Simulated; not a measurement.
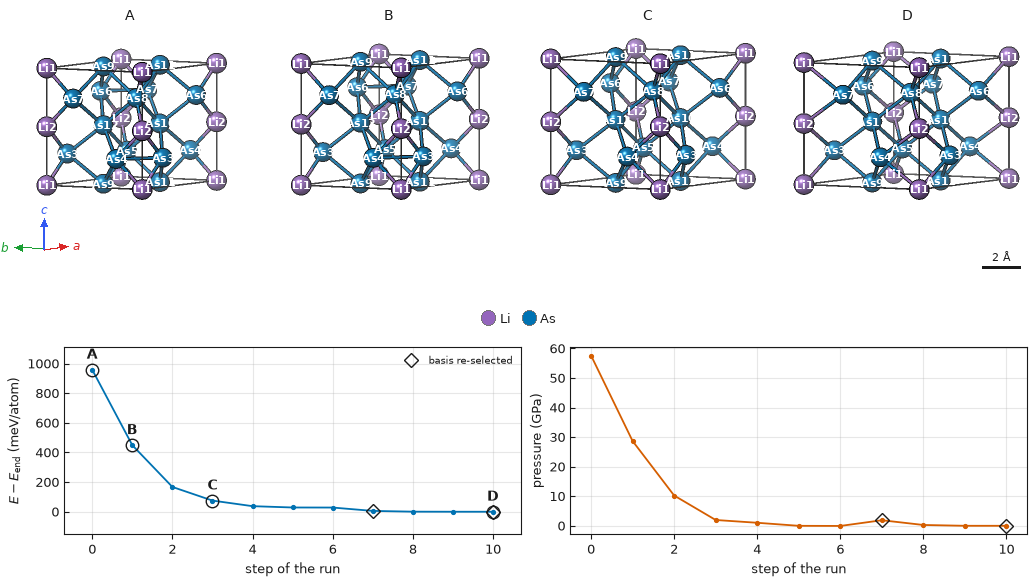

Frames of a relaxation of solid LiAs₅ (a generated structure, set up in P6_3/mcm) (coarse preliminary run), marked on the history of the run. A ball-and-stick model of the cell of the calculation, seen from a free direction.

Theory: DFT PBE, scalar-relativistic, plane waves, PAW. Set-up: plane-wave cutoff 420 eV; k-point mesh 6 × 6 × 4; occupations gaussian; smearing width 0.1 eV; no spin polarisation; cell and atoms relaxed; force threshold 0.04 eV/Å; at most 70 steps.

> What happens along the run?

The largest moves relative to the cell, 0.41 Å, are those of As3, As4, As5, As6, As7 and As8. As6 goes along −a. Li stays in place. The drawn cell changes as follows: a = b 5.352 → 6.464 Å (+20.8 %), c 6.316 → 6.569 Å (+4.0 %); the volume changes by +51.7 %. Some distances before and after: As3–As4 2.546 → 3.784 Å, As10–As12 3.090 → 3.732 Å, Li1–As3 2.157 → 2.733 Å, As3–As10 2.517 → 2.697 Å. Among the angles between lasting bonds that change: Li1–As8–Li2 94.1° → 73.9°, As3–Li1–As7 107.7° → 92.4°, As3–Li1–As4 72.3° → 87.6°. The space group stays P6_3/mcm (No. 193). The energy falls by 959 meV per atom in 8 accepted moves (10 points after the start). Largest force component: 2.6 eV/Å at the start, 0.0049 eV/Å at the end. Pressure: 57.61 GPa at the start and −0.01 GPa at the end. The SCF was repeated twice at an unchanged geometry on a basis and grid sized afresh for the cell, which shifted the energy by 22.7 meV per atom at most. Cost: 7 min on 1 thread of Intel(R) Xeon(R) Processor @ 2.50GHz (Skylake/Cascade Lake) (shared host), peak memory 0.71 GiB. Energy changes below include the shifts from bases selected anew. From step 0 to 1: As atoms move most (0.03 Å), volume +14.1 %, energy −509 meV per atom. From step 1 to 3: As atoms move most (0.13 Å), volume +23.7 %, energy −374 meV per atom. From step 3 to 10: As atoms move most (0.24 Å), volume +7.4 %, energy −75.3 meV per atom.
